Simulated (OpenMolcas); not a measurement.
# A workflow on [CuBr2Cl2]2− (SMILES [Cl][Cu-2]([Cl])([Br])[Br])

We compute a series of 9 runs (ROHF/ANO-RCC-MB, CASSCF(9,5)/ANO-RCC-VDZP, CASPT2(9,5)/ANO-RCC-VDZP, SC-NEVPT2(9,5)/ANO-RCC-VDZP, MC-PDFT[ftBLYP](9,5)/ANO-RCC-VDZP, CASPT2[IPEA 0](9,5)/ANO-RCC-VDZP) of [CuBr2Cl2]2−. 

Program for the calculation: OpenMolcas 26.06.

1 further run of the same task is left out (it didn't finish).

## (1) Starting point

[CuBr2Cl2]2− has 5 atoms, charge -2, and is taken as a doublet. SMILES: `[Cl][Cu-2]([Cl])([Br])[Br]`. Geometry: a GFN2-xTB relaxation, a rough one for these elements and not checked as a minimum.

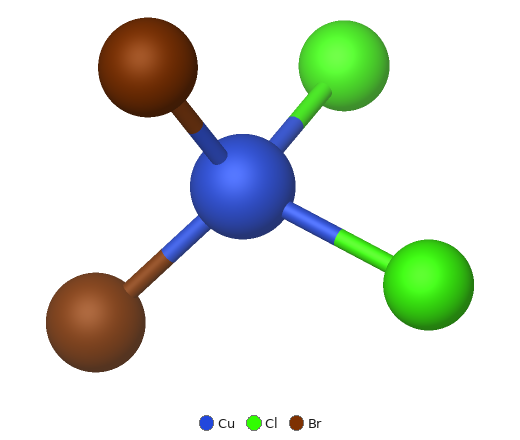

The structure, seen from a chosen angle (copper blue, chlorine green, bromine brown).

## (2) The energy at ROHF/ANO-RCC-MB (DKH2) (run 1)

The input, step1.input:

```
* Br2Cl2Cu Hartree-Fock

&GATEWAY
  Coord
  5
  bohr
  Cu    -0.12746203    -0.13870590    -0.01657290
  Cl     3.55376226     0.38387896     2.39874275
  Cl     0.50510490     3.61164457    -2.28473558
  Br    -3.76509033    -0.09505322     2.15449565
  Br    -0.16631480    -3.76178331    -2.25191103
  Basis = ANO-RCC-MB
  Group = NoSym

&SEWARD

&SCF
  UHF
  Charge = -2
  Spin = 2
  PrOrbitals = 0

&RASSCF
  FileOrb = $Project.UnaOrb
  Spin = 2
  Nactel = 1 0 0
  Inactive = 67
  Ras2 = 1
  OutOrbitals = Canonical
  OrbListing = Nothing
```

Launch:

```
$ export MOLCAS_MEM=1860
$ pymolcas step1.input > step1.log
```

The log of the run:

```text
--- Start Module: gateway ---
[...]
--- Stop Module: gateway /rc=_RC_ALL_IS_WELL_ ---
[...]
      Basis functions           72
[...]
--- Start Module: scf ---
[...]
       Convergence after  30 Iterations
[...]
::    Total SCF energy                              -7783.7202495486
[...]
      Total spin, S                                     0.5002091295
[...]
--- Stop Module: scf /rc=_RC_ALL_IS_WELL_ ---
[...]
--- Start Module: rasscf ---
[...]
      Number of active orbitals                  1
[...]
      Spin quantum number                      0.5
[...]
      Active orbitals                            1
[...]
      Number of CSFs                             1
[...]
      Number of root(s) required                 1
[...]
      Convergence after 14 iterations
[...]
      printout of CI-coefficients larger than  0.05 for root  1
      energy=   -7783.720138
      conf/sym  1     Coeff  Weight
             1  u   1.00000 1.00000
      Natural orbitals and occupation numbers for root  1
      sym 1:   1.000000
      ************************************************************************************************************************
      *                                                    Final results                                                     *
[...]
::    RASSCF root number  1 Total energy:  -7783.72013776
[...]
      Total electronic charge=  135.000000
      Total            charge=   -2.000000
[...]
      Dipole Moment (debye):
      Origin of the operator (angstrom)=   -0.3210   -0.3156   -0.0086
                   X= -4.0304E+00               Y= -3.9912E+00               Z= -1.5898E-01           Total=  5.6745E+00
      Center of Charge (angstrom)
[...]
--- Stop Module: rasscf /rc=_RC_ALL_IS_WELL_ ---
[...]
```

It took 26 s on 1 thread of Arm Neoverse V1, shared host; peak memory 0.46 GiB.

## (3) The vertical excitations at CASSCF(9,5)/ANO-RCC-VDZP (DKH2, RICD fitting, 5 states averaged) (run 2)

The input, step2.input:

```
&gateway
 coord
 5
 bohr
 Cu    -0.12746203    -0.13870590    -0.01657290
 Cl     3.55376226     0.38387896     2.39874275
 Cl     0.50510490     3.61164457    -2.28473558
 Br    -3.76509033    -0.09505322     2.15449565
 Br    -0.16631480    -3.76178331    -2.25191103
 basis=ANO-RCC-MB
 group=NoSym

&seward

&rasscf
 fileorb=$CurrDir/step1.RasOrb
 alter=4
 1 52 64
 1 53 65
 1 54 66
 1 55 67
 spin=2
 nactel=9 0 0
 inactive=63
 ras2=5
 ciroot=5 5 1
 orblisting=Nothing
>>> COPY $Project.RunFile RUNFIL1
>>> COPY $Project.RasOrb INPORB

&gateway
 coord
 5
 bohr
 Cu    -0.12746203    -0.13870590    -0.01657290
 Cl     3.55376226     0.38387896     2.39874275
 Cl     0.50510490     3.61164457    -2.28473558
 Br    -3.76509033    -0.09505322     2.15449565
 Br    -0.16631480    -3.76178331    -2.25191103
 basis=ANO-RCC-VDZP
 group=NoSym
 ricd

&seward
>>> COPY $Project.RunFile RUNFIL2

&expbas

&rasscf
 fileorb=$Project.ExpOrb
 spin=2
 nactel=9 0 0
 inactive=63
 ras2=5
 ciroot=5 5 1
 orblisting=Nothing
 orbappear=Compact
```

Launch:

```
$ export MOLCAS_MEM=1860
$ pymolcas step2.input > step2.log
```

The log of the run:

```text
--- Start Module: gateway ---
[...]
--- Stop Module: gateway /rc=_RC_ALL_IS_WELL_ ---
[...]
      Basis functions           72
[...]
      Number of active orbitals                  5
[...]
      Spin quantum number                      0.5
[...]
      Active orbitals                            5
[...]
      Number of CSFs                             5
[...]
      Number of root(s) required                 5
[...]
      Convergence after 15 iterations
[...]
      printout of CI-coefficients larger than  0.05 for root  1
      energy=   -7783.719871
      conf/sym  11111     Coeff  Weight
             1  2222u   0.99121 0.98251
             2  222u2  -0.12781 0.01633
[...]
      Natural orbitals and occupation numbers for root  1
      sym 1:   2.000000   2.000000   2.000000   2.000000   1.000000
      Natural orbitals and occupation numbers for root  2
      sym 1:   2.000000   2.000000   1.000000   2.000000   2.000000
      Natural orbitals and occupation numbers for root  3
      sym 1:   1.000000   2.000000   2.000000   2.000000   2.000000
[...]
::    RASSCF root number  1 Total energy:  -7783.71987130
::    RASSCF root number  2 Total energy:  -7783.71566635
[...]
      Basis functions          124
[...]
--- Start Module: expbas ---
[...]
--- Start Module: rasscf ---
[...]
      Convergence after 16 iterations
[...]
      Natural orbitals and occupation numbers for root  2
      sym 1:   2.000000   1.000000   2.000000   2.000000   2.000000
      Natural orbitals and occupation numbers for root  3
      sym 1:   1.000000   2.000000   2.000000   2.000000   2.000000
      Natural orbitals and occupation numbers for root  4
      sym 1:   2.000000   2.000000   1.000000   2.000000   2.000000
      Natural orbitals and occupation numbers for root  5
      sym 1:   2.000000   2.000000   2.000000   1.000000   2.000000
      ************************************************************************************************************************
      *                                                    Final results                                                     *
[...]
::    RASSCF root number  2 Total energy:  -7783.85313616
::    RASSCF root number  3 Total energy:  -7783.84927111
::    RASSCF root number  4 Total energy:  -7783.84334175
::    RASSCF root number  5 Total energy:  -7783.84171782
[...]
      Total electronic charge=  135.000000
      Total            charge=   -2.000000
[...]
      Dipole Moment (debye):
      Origin of the operator (angstrom)=   -0.3210   -0.3156   -0.0086
                   X= -4.1288E+00               Y= -4.0683E+00               Z= -1.4087E-01           Total=  5.7981E+00
      Center of Charge (angstrom)
[...]
```

It took 57 s on 1 thread of Arm Neoverse V1, shared host; peak memory 0.46 GiB.

The roots found:

```
excited state  energy (eV)
            1        0.099
            2        0.205
            3        0.366
            4        0.410
```

Runs 3 to 8 aren't shown in full; the table further down has their settings and results.

## (4) The vertical excitations at CASPT2[IPEA 0](9,5)/ANO-RCC-VDZP (DKH2, RICD fitting, fock type G3, ipea shift 0 Eh, pt2 variant XMS, 5 states averaged) (run 9)

The input, step9.input:

```
&gateway
 coord
 5
 bohr
 Cu    -0.12746203    -0.13870590    -0.01657290
 Cl     3.55376226     0.38387896     2.39874275
 Cl     0.50510490     3.61164457    -2.28473558
 Br    -3.76509033    -0.09505322     2.15449565
 Br    -0.16631480    -3.76178331    -2.25191103
 basis = ANO-RCC-VDZP
 group = NoSym
 ricd

&seward

&rasscf
 fileorb = $CurrDir/step2.RasOrb
 spin = 2
 nactel = 9 0 0
 inactive = 63
 ras2 = 5
 ciroot = 5 5 1
 orblisting = Nothing
 orbappear = Compact

&caspt2
 xmultistate = all
 ipea = 0
 imaginary = 0.3
 focktype = G3
```

Launch:

```
$ export MOLCAS_MEM=1860
$ pymolcas step9.input > step9.log
```

The log of the run:

```text
--- Start Module: gateway ---
[...]
--- Stop Module: gateway /rc=_RC_ALL_IS_WELL_ ---
[...]
      Basis functions          124
[...]
--- Start Module: rasscf ---
[...]
      Number of active orbitals                  5
[...]
      Spin quantum number                      0.5
[...]
      Active orbitals                            5
[...]
      Number of CSFs                             5
[...]
      Number of root(s) required                 5
[...]
      Convergence after  4 iterations
[...]
      printout of CI-coefficients larger than  0.05 for root  1
      energy=   -7783.856788
      conf/sym  11111     Coeff  Weight
             1  2222u   0.82214 0.67592
             2  222u2  -0.09310 0.00867
             3  22u22   0.13973 0.01953
             4  2u222   0.18518 0.03429
             5  u2222  -0.51146 0.26160
[...]
      Natural orbitals and occupation numbers for root  1
      sym 1:   2.000000   2.000000   2.000000   2.000000   1.000000
      Natural orbitals and occupation numbers for root  2
      sym 1:   2.000000   1.000000   2.000000   2.000000   2.000000
      Natural orbitals and occupation numbers for root  3
      sym 1:   1.000000   2.000000   2.000000   2.000000   2.000000
      Natural orbitals and occupation numbers for root  4
      sym 1:   2.000000   2.000000   1.000000   2.000000   2.000000
      Natural orbitals and occupation numbers for root  5
      sym 1:   2.000000   2.000000   2.000000   1.000000   2.000000
      ************************************************************************************************************************
      *                                                    Final results                                                     *
[...]
::    RASSCF root number  1 Total energy:  -7783.85678843
::    RASSCF root number  2 Total energy:  -7783.85313608
[...]
      Total electronic charge=  135.000000
      Total            charge=   -2.000000
[...]
      Dipole Moment (debye):
      Origin of the operator (angstrom)=   -0.3210   -0.3156   -0.0086
                   X= -4.1289E+00               Y= -4.0685E+00               Z= -1.4086E-01           Total=  5.7983E+00
      Center of Charge (angstrom)
[...]
--- Stop Module: rasscf /rc=_RC_ALL_IS_WELL_ ---
[...]
--- Start Module: caspt2 ---
[...]
::    XMS-CASPT2 Root  2     Total energy:  -7784.78284309
::    XMS-CASPT2 Root  3     Total energy:  -7784.77712398
::    XMS-CASPT2 Root  4     Total energy:  -7784.76496535
::    XMS-CASPT2 Root  5     Total energy:  -7784.76344599
[...]
--- Stop Module: caspt2 /rc=_RC_ALL_IS_WELL_ ---
[...]
```

Run time: 47 s. Hardware: 1 thread of Arm Neoverse V1, shared host; peak memory 0.27 GiB.

The roots found:

```
excited state  energy (eV)
            1        0.196
            2        0.352
            3        0.682
            4        0.724
```

## (5) Overview of the runs

```
run                                                                                                                     level  integral approximation       task   energy (Eh)  wall time
  1                                                                                                    ROHF/ANO-RCC-MB (DKH2)                    none     energy  -7783.720138       26 s
  2                                                          CASSCF(9,5)/ANO-RCC-VDZP (DKH2, RICD fitting, 5 states averaged)                    RICD    excited  -7783.856788       57 s
  3                                        CASSCF(9,5)/ANO-RCC-VDZP (DKH2, RICD fitting, multiplet size 2, 5 states averaged)                    RICD  magnetism  -7783.856788       25 s
  4   CASPT2(9,5)/ANO-RCC-VDZP (DKH2, RICD fitting, ipea shift 0.25 Eh, multiplet size 2, pt2 variant XMS, 5 states averaged)                    RICD  magnetism  -7784.789355       40 s
  5                             SC-NEVPT2(9,5)/ANO-RCC-VDZP (DKH2, RICD fitting, pt2 variant QD-SC-NEVPT2, 5 states averaged)                    RICD    excited  -7784.737741       42 s
  6                                                 MC-PDFT[ftBLYP](9,5)/ANO-RCC-VDZP (DKH2, RICD fitting, 5 states averaged)                    RICD    excited  -7791.767802       34 s
  7                                         CASPT2(9,5)/ANO-RCC-VDZP (DKH2, RICD fitting, ipea shift 0.25 Eh, pt2 variant SS)                    RICD     energy  -7784.784757       39 s
  8                                                   SC-NEVPT2(9,5)/ANO-RCC-VDZP (DKH2, RICD fitting, pt2 variant SC-NEVPT2)                    RICD     energy  -7784.739103       38 s
  9  CASPT2[IPEA 0](9,5)/ANO-RCC-VDZP (DKH2, RICD fitting, fock type G3, ipea shift 0 Eh, pt2 variant XMS, 5 states averaged)                    RICD    excited  -7784.790043       47 s
```

## (6) What came out

| quantity | value |
| --- | --- |
| run 9, CASPT2[IPEA 0](9,5)/ANO-RCC-VDZP: energy of the lowest of 5 roots | -7784.79004 Eh |
| run 9, CASPT2[IPEA 0](9,5)/ANO-RCC-VDZP: lowest excitation energy within this active space | 0.20 eV |

What this shows: In run 1 the basis is minimal, so the values are rough. All runs together took 5.8 min, the longest 57 s.
